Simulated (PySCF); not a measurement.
# C6H14Si3 (SMILES C=C[SiH2]/C=C(\C=C)[SiH2][SiH3]): what the fields show

Input

```
{"job": {"kind": "nmr", "xc": "PBE0", "basis": "pcSseg-1"}, "charge": 0, "multiplicity": 1}
C      3.884456     1.714639     0.667855
C      2.755113     1.328309     1.238374
Si     1.919773    -0.336227     0.963503
C      0.196842     0.050210     0.297512
C     -0.750895    -0.816361    -0.100526
C     -0.499173    -2.243189    -0.032404
C     -1.337673    -3.194566    -0.425913
Si    -2.415863    -0.173366    -0.761755
Si    -2.539960     2.129678    -0.662282
H      4.330449     2.682686     0.844875
H      4.420901     1.072825    -0.012912
H      2.263522     2.020162     1.914042
H      1.833018    -1.049953     2.248982
H      2.710460    -1.129748     0.012500
H     -0.035224     1.109406     0.227471
H      0.464524    -2.523141     0.377651
H     -2.305016    -2.968918    -0.841138
H     -1.082054    -4.238036    -0.347796
H     -3.490767    -0.814073     0.017096
H     -2.569286    -0.675417    -2.139317
H     -3.850879     2.607562    -1.109240
H     -1.552753     2.806153    -1.510020
H     -2.354267     2.668351     0.689397
```

Launched as:

```sh
OMP_NUM_THREADS=1 python probes_run.py task.json out
```

Geometry: GFN2-xTB.

Level of theory: PBE0/pcSseg-1, SCF density, gas phase, non-relativistic (PySCF 2.14.0).

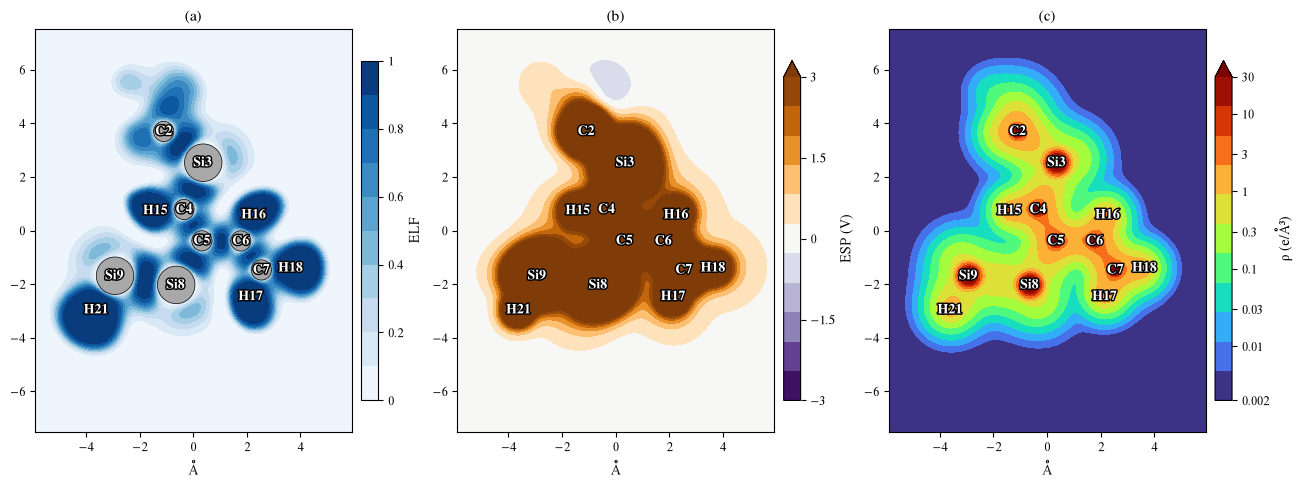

Figure 1. (a) ELF; (b) molecular electrostatic potential; (c) electron density on the plane of atoms Si3, C4 and H15. Grey discs cover the atomic cores in the ELF map.

> What does the map show?

Atoms in the plane: C, Si and H. C–C (1.34 Å): the density is about 2.2 e/Å³ at the midpoint; the ELF peaks at about 0.90 between the atoms (a multiple bond). C–Si (1.88 Å): ρ is about 0.94 e/Å³ halfway; the ELF peaks at about 0.95 between the atoms; localised, covalent bonding. Si–Si (2.31 Å): the density is about 0.67 e/Å³ at the midpoint; the ELF peaks at about 1 between the atoms (a covalent bond). C–H (1.08 Å): ρ is about 2 e/Å³ halfway; the ELF climbs to about 1 towards the hydrogen, as it does in any bond to H; a covalent bond by its length. C–C (1.45 Å): the density is about 1.9 e/Å³ at the midpoint; the ELF peaks at about 0.95 between the atoms: a covalent bond. In this plane, outside the dense part of the molecule, the potential is most negative (−0.5 V) near C1, which lies off the plane.

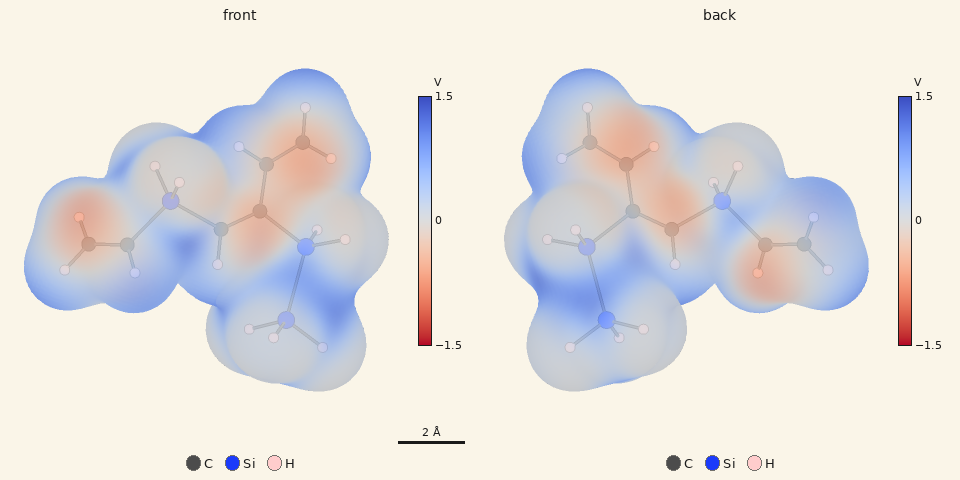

Figure 2. The electrostatic potential painted on the density surface at 0.002 e/bohr³, seen from the front and from behind; red is negative and blue positive.

> Where is the surface potential most negative and most positive?

The most negative region (about −0.6 V, or −14 kcal/mol for a unit charge) lies over the π face of C1, C2, C6 and C7, the most positive (about +1.0 V, or +23 kcal/mol for a unit charge) over Si3, Si8 and Si9.

> What dipole moment does the calculation give?

Its dipole moment is 0.33 D.

The PBE0/pcSseg-1 NMR shielding run behind this (23 atoms in its input) took 2.2 min of wall time on one thread of Arm Neoverse N1, with a peak memory of 1.1 GiB. The host was shared with other jobs, which can slow a run.
